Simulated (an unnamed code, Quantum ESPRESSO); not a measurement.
# 1T-ZrS2, 2 layers, AA stacking: the dipole at a withheld member of a series

Method. Quantum ESPRESSO 7.5, PBE, GBRV ultrasoft. Cell and atoms are relaxed without a field with a D3(BJ) correction and then held. Sawtooth field with dipole correction, 17 Å of vacuum in the starting cell, Fermi-Dirac smearing of 0.002 Ry; bands along a path at each field. The series steps the field along the normal.

```tsv
field along the normal	dipole (e Å)
0 V/Å	0.000
0.05 V/Å	0.030
0.1 V/Å	0.061
0.2 V/Å	0.122
0.3 V/Å	0.182
```

To predict: What is the dipole at 0.4 V/Å?

**Fit.** The rows at 0.2 V/Å and 0.3 V/Å give a slope of (0.182 − (0.122))/(0.3 − (0.2)) = 0.6, so a straight line gives 0.242 e Å. A parabola through these and the row at 0.1 V/Å gives 0.241 e Å.

**The withheld run.** 0.243 e Å. The line misses by −0.001 and the parabola by −0.002 e Å. Both misses are under 5 % of the step from the nearer row.

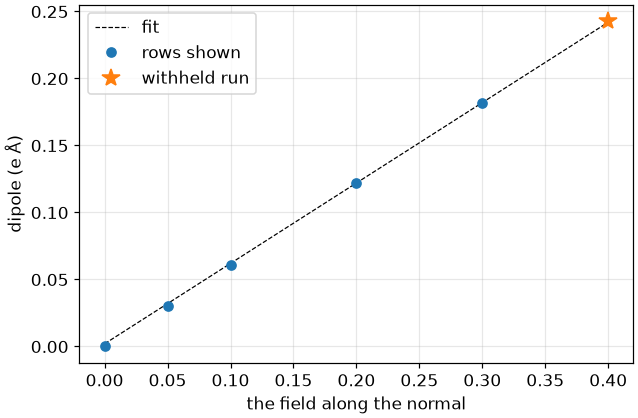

The rows shown, the fit and the withheld run.

Caveats: Ions are held; semilocal gaps are too small; in strong fields empty levels can belong to the vacuum; one stacking. Members without a usable value, or on the other side of zero field or charge, are not listed.

Wall times in the study that this comes from, which may hold more runs than are used here (PBE, ZrS2, 6 atoms), all on 4 MPI ranks of Arm Neoverse V1, shared host:

| program | run | k-mesh | cutoff | runs | wall time |
| --- | --- | --- | --- | --- | --- |
| Quantum ESPRESSO's pw.x | SCF | 12×12×1 | 40 Ry | 11 | 2.4 to 4.8 min each |
| Quantum ESPRESSO's pp.x | post-processing | – | – | 11 | 1.1 s each |
| Quantum ESPRESSO's pw.x | bands at fixed density | – | 40 Ry | 11 | 42 to 43 s each |

Each time is that of one step. Some steps read the files of earlier runs, which need not all be listed here.

[Logs are printed without paths, hosts, clocks, repeated set-up lines and the standing remarks that a program may print on its own settings, such as how far it seeks lower states.]
